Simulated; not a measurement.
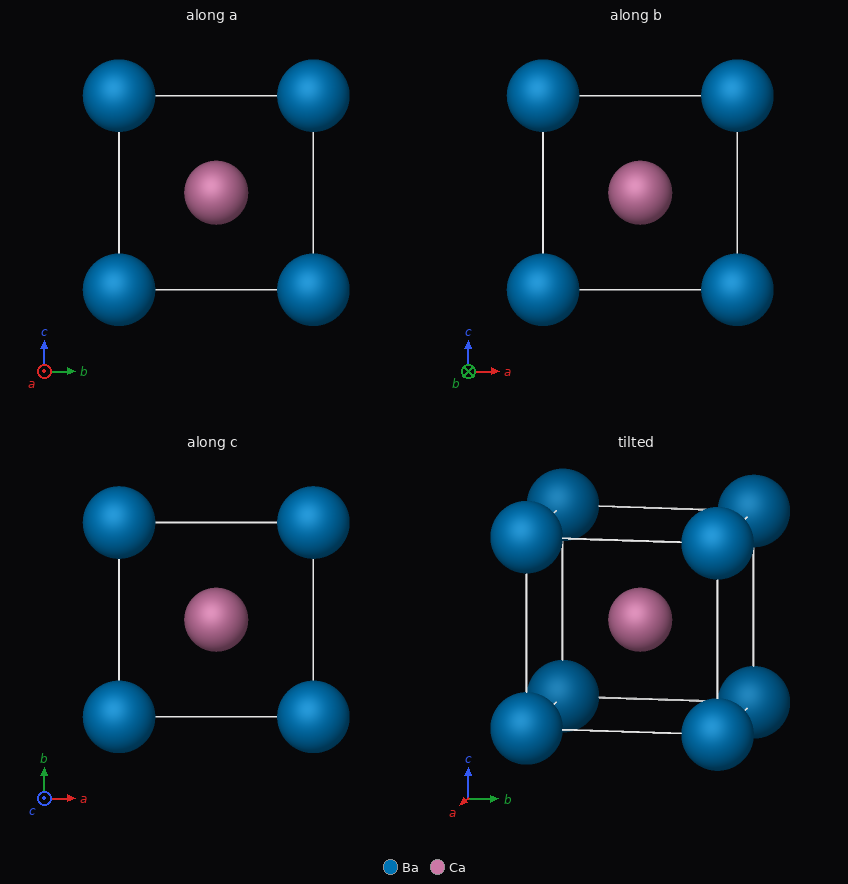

Crystal structure, spheres-only style, seen along the a axis, along the b axis, along the c axis and slightly off an axis. The edges of the unit cell are marked.

Lattice parameters: a = 4.5275 Å, b = 4.5275 Å, c = 4.5206 Å, α = 90.000°, β = 90.000°, γ = 90.000°.

**Give the structure in the form of a CIF in P1 with every atom of the cell.**

```cif
data_structure
_symmetry_space_group_name_H-M 'P 1'
_symmetry_Int_Tables_number 1
_cell_length_a 4.5275
_cell_length_b 4.5275
_cell_length_c 4.5206
_cell_angle_alpha 90.000
_cell_angle_beta 90.000
_cell_angle_gamma 90.000
_cell_volume 92.66
loop_
_atom_site_label
_atom_site_type_symbol
_atom_site_fract_x
_atom_site_fract_y
_atom_site_fract_z
_atom_site_occupancy
Ba1 Ba 0.0000 0.0000 0.0000 1
Ca1 Ca 0.5000 0.5000 0.5000 1
```

The structure was taken from a structure type filled with these elements by a generator (whether the compound takes this form wasn't checked). Earlier steps of the study may have refined or changed the cell and positions. It went into a calculation with the program.

Timing: the run behind this (2 atoms in its input, 2 SCF iterations) needed 3.8 s (wall time) on one thread (processor not recorded). The program was a development build.
